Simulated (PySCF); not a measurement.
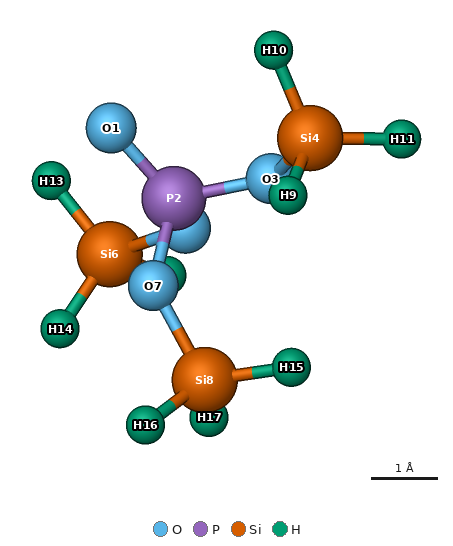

*The input geometry (ball-and-stick view, seen at a tilt; atoms are numbered from 1 in the order of the input).*

Run report: Si3PH9O4, geometry relaxation (part 1 of 2)

- system: Si3PH9O4
- method: PBE0-D3(BJ)/def2-SVP geometry optimisation, gas phase (PySCF 2.14.0)

Output
```
step   0  E = -1514.88623770  max force = 0.025296
step   1  E = -1514.90328252  max force = 0.012351
step   2  E = -1514.90442102  max force = 0.003211
step   3  E = -1514.90479319  max force = 0.001260
step   4  E = -1514.90563508  max force = 0.007743
step   5  E = -1514.90629353  max force = 0.009558
step   6  E = -1514.90683853  max force = 0.005268
step   7  E = -1514.90719452  max force = 0.001833
step   8  E = -1514.90736574  max force = 0.002608
step   9  E = -1514.90755168  max force = 0.002981
step  10  E = -1514.90767192  max force = 0.002203
step  11  E = -1514.90775985  max force = 0.001542
step  12  E = -1514.90781594  max force = 0.001021
step  13  E = -1514.90786340  max force = 0.001270
step  14  E = -1514.90790747  max force = 0.001276
step  15  E = -1514.90793275  max force = 0.000832
step  16  E = -1514.90795951  max force = 0.000614
step  17  E = -1514.90800222  max force = 0.002614
step  18  E = -1514.90807319  max force = 0.002612
step  19  E = -1514.90816641  max force = 0.001953
step  20  E = -1514.90815632  max force = 0.001044
step  21  E = -1514.90824952  max force = 0.000480
step  22  E = -1514.90825776  max force = 0.000417
optimisation converged
```

Trajectory as extended XYZ (Å, eV, eV/Å), 23 frames, from step=0 to step=22
```
17
Properties=species:S:1:pos:R:3:forces:R:3 step=0 energy=-41222.15419
O    -0.3219   -2.0175    0.9965   -0.1531  -0.2162  -0.0483
P    -0.1774   -0.6503    0.4797    0.1011  -1.2809   0.5080
O     0.7750    0.2900    1.2857    0.6058   0.5785   0.3258
Si    2.3490   -0.0396    1.7951   -1.0833   0.2261   0.9314
O    -1.4620    0.2512    0.4403    0.9340   0.5009   0.4493
Si   -2.9287   -0.1144   -0.1743   -1.3008   0.0626  -0.1116
O     0.3894   -0.5898   -0.9950   -0.2016  -0.7551   0.2292
Si    0.7449    0.6892   -1.9727   -0.4891   0.1391  -0.4296
H     3.1707   -0.3159    0.6611    0.8221  -0.2130  -0.9991
H     2.3064   -1.1767    2.7286    0.1619  -0.1946   0.2128
H     2.5875    1.2460    2.4289    0.6757   0.4432   0.3972
H    -3.5759    1.1552    0.1141   -0.7900   0.4165  -0.1124
H    -3.5229   -1.2563    0.5174   -0.2720  -0.3720   0.2403
H    -2.8145   -0.3957   -1.5991    0.0078  -0.1081  -0.6878
H     1.7873    1.4813   -1.3656    0.7249   0.5840   0.2837
H     1.1535   -0.0596   -3.1320    0.4089  -0.0031  -1.0746
H    -0.4699    1.5028   -2.1885   -0.1525   0.1921  -0.1141
17
Properties=species:S:1:pos:R:3:forces:R:3 step=1 energy=-41222.61800
O    -0.3271   -2.0513    0.9959   -0.0153  -0.0180  -0.0491
P    -0.1735   -0.6778    0.4951   -0.0042  -0.0003   0.0455
O     0.8043    0.2755    1.3242    0.1351  -0.0692  -0.0874
Si    2.3871   -0.0252    1.8678   -0.6351   0.1075   0.2430
O    -1.4916    0.2267    0.4515    0.1910  -0.0911  -0.0272
Si   -3.0287   -0.1075   -0.1632    0.0965   0.0716   0.1553
O     0.3941   -0.6013   -1.0037   -0.0500   0.0994   0.0729
Si    0.7696    0.6803   -2.0375   -0.2749  -0.2711   0.1873
H     3.2395   -0.3128    0.7069    0.2671  -0.0656  -0.3102
H     2.3793   -1.1662    2.8151    0.0500  -0.0356   0.0556
H     2.7543    1.2451    2.5263    0.1838   0.0865   0.0828
H    -3.7753    1.1446    0.0772   -0.1716   0.0853  -0.0281
H    -3.6318   -1.2592    0.5444   -0.0637  -0.0808   0.0730
H    -2.9133   -0.3979   -1.6112    0.0004  -0.0237  -0.1790
H     1.8427    1.4946   -1.4349    0.2146   0.1606   0.0696
H     1.2052    0.0202   -3.2786    0.1075   0.0030  -0.2681
H    -0.4442    1.5121   -2.2551   -0.0314   0.0413  -0.0360
17
Properties=species:S:1:pos:R:3:forces:R:3 step=2 energy=-41222.64898
O    -0.3166   -2.0532    0.9574    0.0244   0.0021  -0.0270
P    -0.1606   -0.6763    0.4665   -0.0656  -0.0046   0.0069
O     0.8134    0.2777    1.2993    0.1487  -0.0432  -0.0356
Si    2.3706   -0.0333    1.8983   -0.1651   0.0114   0.0288
O    -1.4779    0.2276    0.4301    0.0176  -0.0149  -0.0484
Si   -3.0329   -0.1167   -0.1393    0.0075  -0.0239   0.0375
O     0.4003   -0.5900   -1.0336    0.0093   0.1019   0.0088
Si    0.7696    0.6966   -2.0627   -0.0385  -0.0683   0.0588
H     3.2581   -0.3929    0.7576    0.0177   0.0086  -0.0152
H     2.3241   -1.1411    2.8885    0.0039   0.0169   0.0104
H     2.8005    1.2416    2.5282    0.0225  -0.0115  -0.0095
H    -3.8056    1.1374    0.0558   -0.0054  -0.0131  -0.0106
H    -3.6246   -1.2457    0.6264   -0.0034   0.0210   0.0160
H    -2.9482   -0.4666   -1.5863    0.0010   0.0151   0.0013
H     1.8524    1.5219   -1.4573    0.0174  -0.0073  -0.0101
H     1.2141    0.0793   -3.3380    0.0086   0.0204  -0.0022
H    -0.4461    1.5336   -2.2706   -0.0007  -0.0105  -0.0099
17
Properties=species:S:1:pos:R:3:forces:R:3 step=3 energy=-41222.65911
O    -0.2941   -2.0550    0.9011    0.0099  -0.0162  -0.0107
P    -0.1459   -0.6728    0.4234   -0.0239   0.0220  -0.0050
O     0.8277    0.2767    1.2616    0.0648  -0.0090  -0.0198
Si    2.3512   -0.0500    1.9231    0.0312  -0.0397  -0.0144
O    -1.4654    0.2270    0.3996   -0.0088   0.0019  -0.0536
Si   -3.0378   -0.1346   -0.1079   -0.0228  -0.0469   0.0053
O     0.4140   -0.5678   -1.0747   -0.0106   0.0555   0.0082
Si    0.7782    0.7278   -2.0903    0.0354   0.0242  -0.0034
H     3.2658   -0.4884    0.8257   -0.0423   0.0202   0.0492
H     2.2454   -1.1056    2.9648   -0.0088   0.0165   0.0014
H     2.8172    1.2352    2.5074   -0.0206  -0.0099  -0.0167
H    -3.8090    1.1271    0.0460    0.0265  -0.0113   0.0011
H    -3.6119   -1.2208    0.7309    0.0080   0.0254  -0.0010
H    -2.9967   -0.5500   -1.5410    0.0035   0.0111   0.0332
H     1.8622    1.5521   -1.4787   -0.0299  -0.0330  -0.0169
H     1.2304    0.1371   -3.3779   -0.0137   0.0021   0.0414
H    -0.4409    1.5618   -2.2930    0.0020  -0.0129   0.0020
17
Properties=species:S:1:pos:R:3:forces:R:3 step=4 energy=-41222.68202
O    -0.2160   -2.0592    0.6914   -0.0128  -0.0580   0.0341
P    -0.0878   -0.6583    0.2650    0.0551   0.0472  -0.0325
O     0.8849    0.2664    1.1316   -0.1246   0.0909  -0.0833
Si    2.2703   -0.1133    2.0082    0.3982  -0.1778   0.0153
O    -1.4169    0.2232    0.2823   -0.0700   0.0656  -0.0310
Si   -3.0303   -0.2005    0.0049   -0.0679  -0.0741  -0.0309
O     0.4609   -0.4830   -1.2268   -0.0267  -0.0715   0.0517
Si    0.8057    0.8475   -2.1935    0.1479   0.2117  -0.1406
H     3.2341   -0.8288    1.1079   -0.1340   0.0575   0.1190
H     1.9311   -0.9490    3.1904   -0.0316   0.0008  -0.0201
H     2.8655    1.1804    2.4410   -0.0887   0.0051  -0.0308
H    -3.7993    1.0733    0.0038    0.0694  -0.0004   0.0119
H    -3.5137   -1.0994    1.0879    0.0168   0.0044  -0.0336
H    -3.1326   -0.8585   -1.3318    0.0021   0.0003   0.0729
H     1.8930    1.6590   -1.5633   -0.0988  -0.0528  -0.0160
H     1.2665    0.3290   -3.5119   -0.0465  -0.0420   0.0907
H    -0.4251    1.6710   -2.3668    0.0121  -0.0070   0.0231
17
Properties=species:S:1:pos:R:3:forces:R:3 step=5 energy=-41222.69994
O    -0.1260   -2.0602    0.4451   -0.0429  -0.0661   0.0585
P    -0.0184   -0.6404    0.0761    0.1365  -0.0183  -0.0314
O     0.9582    0.2468    0.9766   -0.1800   0.1790  -0.1867
Si    2.1420   -0.1825    2.0862    0.4915  -0.2783   0.1468
O    -1.3626    0.2127    0.1425   -0.1024   0.1227  -0.0512
Si   -2.9810   -0.2781    0.1564   -0.0897  -0.0717  -0.0432
O     0.5168   -0.3832   -1.4043   -0.0526  -0.1335   0.0853
Si    0.8420    0.9862   -2.3179    0.1804   0.2837  -0.2005
H     3.0526   -1.2071    1.4764   -0.1577   0.1010   0.0960
H     1.5224   -0.6935    3.3381   -0.0378  -0.0191  -0.0248
H     2.9251    1.0505    2.3745   -0.0997   0.0264  -0.0410
H    -3.7892    0.9566   -0.0357    0.0777   0.0105   0.0109
H    -3.3066   -0.9010    1.4678    0.0179  -0.0311  -0.0327
H    -3.2179   -1.2168   -0.9789    0.0091   0.0022   0.0848
H     1.9281    1.7816   -1.6663   -0.1121  -0.0452  -0.0015
H     1.3045    0.5293   -3.6587   -0.0530  -0.0639   0.0943
H    -0.3996    1.7989   -2.4577    0.0149   0.0018   0.0364
17
Properties=species:S:1:pos:R:3:forces:R:3 step=6 energy=-41222.71477
O    -0.0727   -2.0595    0.2663   -0.0350  -0.0388   0.0321
P     0.0304   -0.6296   -0.0699    0.1279  -0.0841   0.0024
O     1.0124    0.2266    0.8546   -0.0568   0.1608  -0.1617
Si    2.0137   -0.2273    2.1283    0.2709  -0.1869   0.1696
O    -1.3270    0.2010    0.0264   -0.0879   0.1380  -0.0769
Si   -2.9110   -0.3338    0.2857   -0.0612  -0.0385  -0.0153
O     0.5570   -0.3145   -1.5383   -0.0601  -0.1188   0.0742
Si    0.8809    1.0831   -2.4135    0.1162   0.1839  -0.1362
H     2.7961   -1.4444    1.7592   -0.0891   0.0633   0.0260
H     1.1997   -0.4631    3.3516   -0.0253  -0.0246  -0.0154
H     2.9427    0.9139    2.3488   -0.0608   0.0283  -0.0287
H    -3.7825    0.8249   -0.0456    0.0393   0.0146   0.0067
H    -3.0797   -0.7060    1.7161    0.0066  -0.0423  -0.0093
H    -3.2108   -1.4754   -0.6215    0.0088  -0.0030   0.0466
H     1.9678    1.8541   -1.7423   -0.0658  -0.0145   0.0102
H     1.3331    0.6496   -3.7630   -0.0341  -0.0451   0.0482
H    -0.3596    1.9002   -2.5227    0.0064   0.0078   0.0276
17
Properties=species:S:1:pos:R:3:forces:R:3 step=7 energy=-41222.72445
O    -0.0717   -2.0420    0.2490    0.0007  -0.0288   0.0112
P     0.0410   -0.6138   -0.0955    0.0364  -0.0282   0.0347
O     1.0284    0.2386    0.8281    0.0161   0.0736  -0.0828
Si    1.9867   -0.2394    2.1365   -0.0315  -0.0277   0.0532
O    -1.3217    0.2147   -0.0033   -0.0224   0.0943  -0.0611
Si   -2.8871   -0.3464    0.3149    0.0097  -0.0242   0.0348
O     0.5615   -0.2985   -1.5644   -0.0174  -0.0482   0.0301
Si    0.8914    1.1021   -2.4420    0.0020   0.0156  -0.0131
H     2.7366   -1.4764    1.7991    0.0152  -0.0204  -0.0117
H     1.1190   -0.4516    3.3275    0.0083  -0.0136   0.0009
H     2.9191    0.8942    2.3696   -0.0068   0.0104   0.0019
H    -3.7798    0.7923   -0.0238   -0.0009   0.0095   0.0050
H    -3.0047   -0.6876    1.7583   -0.0069  -0.0172   0.0016
H    -3.1891   -1.5240   -0.5399   -0.0072  -0.0106  -0.0076
H     1.9794    1.8639   -1.7704    0.0048   0.0132   0.0101
H     1.3245    0.6445   -3.7864   -0.0005  -0.0049  -0.0108
H    -0.3431    1.9293   -2.5371    0.0004   0.0073   0.0036
17
Properties=species:S:1:pos:R:3:forces:R:3 step=8 energy=-41222.72911
O    -0.0823   -2.0170    0.2876    0.0071  -0.0219  -0.0028
P     0.0355   -0.5939   -0.0788   -0.0265   0.0112   0.0561
O     1.0233    0.2671    0.8363    0.0565   0.0314  -0.0287
Si    1.9928   -0.2393    2.1321   -0.1341   0.0229  -0.0133
O    -1.3279    0.2388    0.0016    0.0285   0.0384  -0.0593
Si   -2.8880   -0.3450    0.3096    0.0209  -0.0266   0.0504
O     0.5568   -0.3015   -1.5516   -0.0009   0.0053   0.0007
Si    0.8950    1.0907   -2.4453   -0.0423  -0.0500   0.0433
H     2.7754   -1.4390    1.7452    0.0495  -0.0318  -0.0193
H     1.1275   -0.5296    3.3079    0.0143  -0.0040   0.0053
H     2.8818    0.9181    2.4084    0.0181  -0.0018   0.0168
H    -3.7835    0.8026    0.0127   -0.0169   0.0013   0.0044
H    -2.9990   -0.7415    1.7395   -0.0049   0.0015   0.0031
H    -3.1871   -1.4976   -0.5795   -0.0095  -0.0016  -0.0256
H     1.9857    1.8527   -1.7803    0.0294   0.0120   0.0027
H     1.3175    0.6071   -3.7829    0.0132   0.0134  -0.0266
H    -0.3329    1.9272   -2.5423   -0.0024   0.0004  -0.0074
17
Properties=species:S:1:pos:R:3:forces:R:3 step=9 energy=-41222.73417
O    -0.0875   -1.9753    0.3105    0.0134   0.0055  -0.0082
P     0.0359   -0.5587   -0.0843   -0.1066   0.0132   0.0514
O     1.0255    0.3108    0.8205    0.0836  -0.0193   0.0301
Si    1.9582   -0.2448    2.1296   -0.1533   0.0593  -0.0545
O    -1.3306    0.2749   -0.0195    0.0807  -0.0352  -0.0442
Si   -2.8656   -0.3521    0.3372   -0.0005  -0.0232   0.0437
O     0.5572   -0.2963   -1.5611    0.0239   0.0669  -0.0373
Si    0.9111    1.0839   -2.4724   -0.0631  -0.0870   0.0779
H     2.7733   -1.4127    1.7135    0.0586  -0.0189  -0.0191
H     1.0614   -0.6057    3.2609    0.0064   0.0050   0.0048
H     2.8112    0.9183    2.4836    0.0322  -0.0130   0.0256
H    -3.7913    0.7833    0.0899   -0.0251  -0.0071   0.0057
H    -2.9209   -0.7779    1.7618    0.0040   0.0190   0.0068
H    -3.1729   -1.4986   -0.5576   -0.0081   0.0140  -0.0326
H     2.0136    1.8380   -1.8183    0.0394   0.0023  -0.0073
H     1.3160    0.5738   -3.8054    0.0203   0.0260  -0.0289
H    -0.3041    1.9388   -2.5687   -0.0059  -0.0074  -0.0140
17
Properties=species:S:1:pos:R:3:forces:R:3 step=10 energy=-41222.73744
O    -0.0835   -1.9494    0.3075    0.0111   0.0202  -0.0114
P     0.0400   -0.5372   -0.1059   -0.1133   0.0153   0.0306
O     1.0303    0.3381    0.7936    0.0744  -0.0409   0.0482
Si    1.9084   -0.2475    2.1295   -0.0872   0.0513  -0.0461
O    -1.3295    0.2932   -0.0507    0.0727  -0.0752  -0.0349
Si   -2.8382   -0.3595    0.3762   -0.0185  -0.0062   0.0277
O     0.5627   -0.2915   -1.5839    0.0251   0.0722  -0.0382
Si    0.9300    1.0805   -2.5029   -0.0416  -0.0642   0.0597
H     2.7534   -1.3974    1.7176    0.0363   0.0011  -0.0082
H     0.9687   -0.6432    3.2129   -0.0012   0.0065   0.0016
H     2.7389    0.9101    2.5509    0.0208  -0.0124   0.0179
H    -3.7927    0.7605    0.1685   -0.0154  -0.0085   0.0059
H    -2.8248   -0.7814    1.8030    0.0080   0.0180   0.0041
H    -3.1679   -1.5108   -0.5048   -0.0047   0.0171  -0.0227
H     2.0468    1.8222   -1.8574    0.0250  -0.0056  -0.0098
H     1.3228    0.5630   -3.8373    0.0135   0.0195  -0.0148
H    -0.2749    1.9501   -2.5966   -0.0051  -0.0082  -0.0096
17
Properties=species:S:1:pos:R:3:forces:R:3 step=11 energy=-41222.73984
O    -0.0695   -1.9447    0.2731    0.0048   0.0267  -0.0071
P     0.0486   -0.5334   -0.1464   -0.0616   0.0003   0.0039
O     1.0383    0.3438    0.7543    0.0319  -0.0401   0.0359
Si    1.8429   -0.2463    2.1333    0.0106   0.0252  -0.0147
O    -1.3254    0.2879   -0.0959    0.0156  -0.0793  -0.0101
Si   -2.8053   -0.3675    0.4267   -0.0174   0.0227   0.0011
O     0.5738   -0.2877   -1.6227    0.0136   0.0406  -0.0170
Si    0.9531    1.0826   -2.5365    0.0015  -0.0124   0.0103
H     2.7129   -1.3942    1.7638   -0.0014   0.0155   0.0022
H     0.8481   -0.6394    3.1671   -0.0065   0.0001  -0.0035
H     2.6586    0.9034    2.6050   -0.0021  -0.0029   0.0023
H    -3.7835    0.7372    0.2449    0.0021  -0.0036   0.0042
H    -2.7101   -0.7481    1.8619    0.0080   0.0023  -0.0014
H    -3.1721   -1.5387   -0.4124    0.0015   0.0105  -0.0039
H     2.0881    1.8037   -1.8972   -0.0002  -0.0071  -0.0064
H     1.3339    0.5748   -3.8792   -0.0001   0.0038   0.0042
H    -0.2419    1.9665   -2.6194   -0.0005  -0.0023   0.0001
17
Properties=species:S:1:pos:R:3:forces:R:3 step=12 energy=-41222.74136
O    -0.0657   -1.9534    0.2627    0.0019   0.0134  -0.0081
P     0.0465   -0.5421   -0.1575   -0.0035   0.0045   0.0030
O     1.0330    0.3395    0.7443    0.0013  -0.0279   0.0084
Si    1.8291   -0.2361    2.1322    0.0428   0.0089   0.0131
O    -1.3296    0.2732   -0.1101   -0.0285  -0.0525  -0.0060
Si   -2.8072   -0.3684    0.4373    0.0062   0.0392  -0.0058
O     0.5759   -0.2929   -1.6321   -0.0076   0.0032   0.0067
Si    0.9660    1.0763   -2.5400    0.0278   0.0201  -0.0211
H     2.7332   -1.3615    1.7724   -0.0207   0.0121   0.0037
H     0.8272   -0.6524    3.1500   -0.0024  -0.0060  -0.0046
H     2.6167    0.9254    2.6232   -0.0135   0.0040  -0.0081
H    -3.7805    0.7437    0.2756    0.0100   0.0003   0.0003
H    -2.6870   -0.7481    1.8708    0.0016  -0.0115  -0.0051
H    -3.1995   -1.5321   -0.4005    0.0045  -0.0011   0.0068
H     2.1157    1.7789   -1.9056   -0.0134  -0.0029  -0.0009
H     1.3363    0.5765   -3.8891   -0.0089  -0.0072   0.0112
H    -0.2199    1.9732   -2.6134    0.0025   0.0034   0.0068
```

Time and hardware: the PBE0-D3(BJ)/def2-SVP geometry optimisation behind this (17 atoms in its input) took 10 min on one thread of Arm Neoverse V1, with a peak memory of 0.87 GiB. The host was shared with other jobs, which can slow a run.
